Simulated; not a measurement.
# Single-point calculation of C$_{2}$H$_{4}$Br$_{2}$

- system: C$_{2}$H$_{4}$Br$_{2}$ (1,1-dibromoethane), SMILES CC(Br)Br
- method: HF/cc-pVDZ, RHF

The geometry comes from this level: PBE0-D4/def2-TZVP.

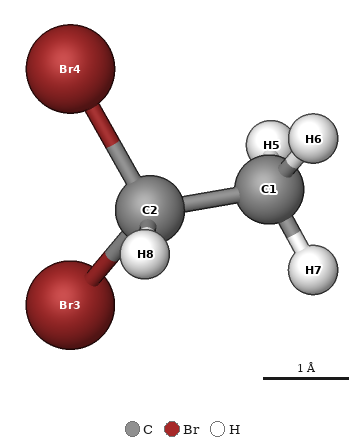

**Figure 1.** The structure as given in the input (ball-and-stick view, seen at a tilt; atoms are numbered from 1 in the order of the input). Bond lengths as drawn: Br–C 1.94 Å, C–C 1.50 Å and C–H 1.09 Å.

### Summary

- outcome: converged
- total energy: −5222.835867 hartree
- basis functions: 102
- SCF solution under orbital rotations: stable
- HOMO: −10.74 eV
- LUMO: 3.18 eV
- hardware: 1 thread of Intel Xeon @ 2.90GHz (Ice Lake), 192 GiB of memory available, shared host
- wall time: 3.3 s
- peak memory: 0.24 GiB

### Input file
```yaml
crystal:
  periodic: [false, false, false]
  atoms:
    - {symbol: C, position_ang: [0.199360, 0.818440, 0.014520]}
    - {symbol: C, position_ang: [-0.175820, -0.630500, 0.141540]}
    - {symbol: Br, position_ang: [1.284390, -1.778920, -0.417700]}
    - {symbol: Br, position_ang: [-1.787320, -1.022770, -0.864950]}
    - {symbol: H, position_ang: [0.413570, 1.075050, -1.022920]}
    - {symbol: H, position_ang: [-0.623500, 1.442730, 0.369140]}
    - {symbol: H, position_ang: [1.086470, 1.021800, 0.618100]}
    - {symbol: H, position_ang: [-0.397140, -0.925810, 1.162270]}
basis:
  gaussian:
    orbitals: cc-pVDZ
total_charge: 0
hamiltonian:
  xc: hf
scf:
  lower_state_search: standard
output: {orbitals: {seedname: orbitals}}
```

Launch command:
```bash
dft run job.yaml --threads 1 --pin off --max-ram 3480MiB --events-out events.jsonl --progress --plain --runs-dir runs
```

### Log
```
Functional definition: HF
  name "HF"
  exchange = exact_x
  correlation = 0
1066 factors; integrals over basis functions are off by at most 1.1e-3 eV
mean field evaluation 1: about -142118.8355 eV, gradient 2.3e1 eV
mean field evaluation 2: about -142118.8769 eV, gradient 2.3e1 eV
mean field evaluation 4: about -142120.5620 eV, gradient 3.2e0 eV
mean field evaluation 8: about -142120.6041 eV, gradient 2.2e-4 eV
mean field -142120.60406579 eV, -5222.8358666124 hartree, gradient 1.7e-5 eV, S^2 0.000000; 0 other end points of the search recorded, 0 dependent functions left out
reference -142120.60406579 eV, -5222.8358666124 hartree; 43, 43 occupied and 59, 59 virtual orbitals, 1066 factors
Total energy: -142120.60406579 eV, -5222.8358666124 hartree
```

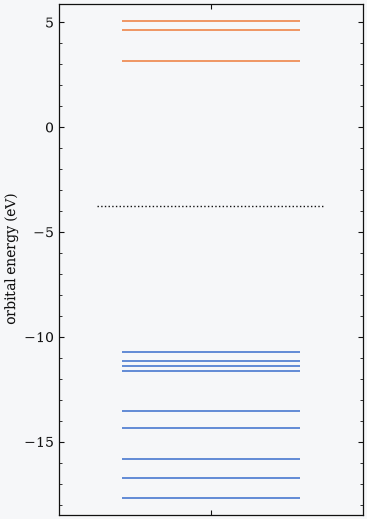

**Figure 2.** Orbital energies near the frontier; the dotted line parts filled from empty levels, and levels within 0.02 eV of each other stand side by side. Highest filled −10.74 eV, lowest empty 3.18 eV, 13.92 eV apart.
